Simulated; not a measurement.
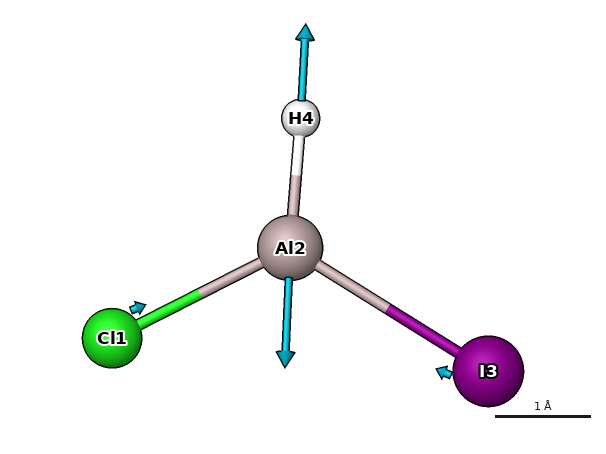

Arrows show the forces on the atoms, 0.3 Å of arrow for 1 eV/Å; forces under a tenth of the largest aren't drawn. Level of theory: ωB97M-V/def2-TZVPP.

On which atom is the force largest, and how large is it?

Answer. On Al2: 3.30 eV/Å.

Which bond do the forces act along most?

Answer. Al2–H4, now 1.411 Å: the forces push its atoms apart, so a first step downhill lengthens it.

List the force components in the frame of the picture (x right, y up, z towards the viewer), in eV/Å.

| atom | Fx | Fy | Fz |
| --- | --- | --- | --- |
| Cl1 | 0.57 | 0.23 | 0.03 |
| Al2 | −0.14 | −3.25 | 0.55 |
| I3 | −0.58 | 0.25 | −0.06 |
| H4 | 0.15 | 2.77 | −0.53 |

Timing: the wB97M-V/def2-TZVPP run behind this (4 atoms in its input) needed 4.1 s on 4 threads (processor not recorded). The program was a development build.
